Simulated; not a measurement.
# O2F (SMILES [O]OF) at UB3LYP/6-31G(d) (spherical functions)

Aim: the electronic atomisation energy of O2F at UB3LYP/6-31G* (spherical functions), from 3 runs. 

The results are computed with an electronic-structure code.

### 1 Starting point

O2F has 3 atoms, charge 0, and is taken as a doublet. As SMILES, `[O]OF`. The coordinates come from a PBE0-D4/def2-TZVP relaxation.

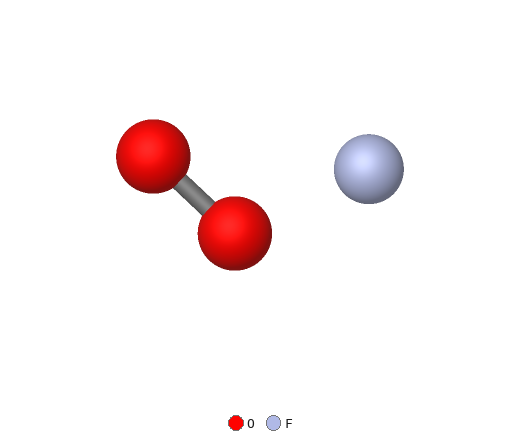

The structure, seen from a chosen angle (oxygen red, fluorine light blue).

### 2 The energy at UB3LYP/6-31G(d) (spherical functions)

input.yaml reads:

```yaml
crystal:
  periodic: [false, false, false]
  atoms:
    - {symbol: O, position_ang: [0.933400, -0.295440, 0.482240]}
    - {symbol: O, position_ang: [0.133270, 0.497870, 0.127930]}
    - {symbol: F, position_ang: [-1.066650, -0.202430, -0.610160]}
basis:
  gaussian:
    orbitals: 6-31G_st_-spherical.json
magnetization:
  spin_polarized: true
  initial_magnetization: 1
hamiltonian:
  xc: {name: B3LYP}
accuracy: high
output: {orbitals: {seedname: orbitals}}
```

The basis set 6-31G* is read from a file made from the Basis Set Exchange's data (not shown).

Started as:

```
$ dft run input.yaml --threads 1 --pin off --max-ram 3480MiB --events-out events.jsonl --progress --plain --runs-dir runs
```

The log of the run:

```text
Warning: RAYON_NUM_THREADS=1 ignored (pool sized by the plan → 1); use --threads N
Functional definition: B3LYP
  name "B3LYP"
  parameter a0 = 0.2
  parameter ax = 0.72
  parameter ac = 0.81
  exchange = (1 - a0 - ax)*slater_x + ax*b88_x + a0*exact_x
  correlation = (1 - ac)*vwn_rpa_c + ac*lyp_c
799 factors; integrals over basis functions are off by at most 2.9e-9 eV
mean field evaluation 1: about -6801.6355 eV, gradient 2.7e1 eV
mean field evaluation 2: about -6777.1278 eV, gradient 8.5e1 eV
mean field evaluation 4: about -6803.8527 eV, gradient 7.9e0 eV
mean field evaluation 8: about -6804.1747 eV, gradient 6.7e-1 eV
mean field evaluation 16: about -6804.1843 eV, gradient 2.1e-2 eV
mean field evaluation 32: about -6804.1843 eV, gradient 6.3e-8 eV
mean field -6804.18429687 eV, -250.0491608682 hartree, gradient 6.3e-8 eV, S^2 0.775251; 2 other end points of the search recorded, 0 dependent functions left out
reference -6804.18431142 eV, -250.0491614028 hartree; 13, 12 occupied and 29, 30 virtual orbitals, 799 factors
Total energy: -6804.18431142 eV, -250.0491614028 hartree
```

It took 3.6 s on 1 thread of Arm Neoverse V1, shared host; peak memory 0.13 GiB.

### 3 The F atom, same level

job.yaml reads:

```yaml
crystal:
  periodic: [false, false, false]
  atoms:
    - symbol: F
      position_ang: [0.000000, 0.000000, 0.000000]
basis:
  gaussian:
    orbitals: 6-31G_st_-spherical.json
magnetization:
  spin_polarized: true
  initial_magnetization: 1
hamiltonian:
  xc: {name: B3LYP}
accuracy: high
```

The basis set 6-31G* is read from a file made from the Basis Set Exchange's data (not shown).

Run the same way, it converges to -99.71458 Eh (log not shown).

### 4 The O atom at the same level

job.yaml reads:

```yaml
crystal:
  periodic: [false, false, false]
  atoms:
    - {symbol: O, position_ang: [0.000000, 0.000000, 0.000000]}
basis:
  gaussian:
    orbitals: 6-31G_st_-spherical.json
magnetization:
  spin_polarized: true
  initial_magnetization: 2
hamiltonian:
  xc: {name: B3LYP}
accuracy: high
```

The basis set 6-31G* is read from a file made from the Basis Set Exchange's data (not shown).

Run the same way, it converges to -75.05940 Eh (log not shown).

### 5 Summary of results

Level: UB3LYP/6-31G* (spherical functions).

| quantity | value |
| --- | --- |
| molecule: total energy | -250.04916 Eh |
| molecule: HOMO energy (highest over α and β) | -8.77 eV |
| molecule: LUMO energy (lowest over α and β) | -4.07 eV |
| molecule: ⟨S²⟩ | 0.775 |
| F atom: total energy | -99.71458 Eh |
| F atom: ⟨S²⟩ | 0.751 |
| O atom: total energy | -75.05940 Eh |
| O atom: ⟨S²⟩ | 2.002 |
| electronic atomisation energy | 5.872 eV |

Taking the molecule apart into free atoms costs 5.87 eV (135 kcal/mol), before zero-point energy and without spin-orbit coupling.
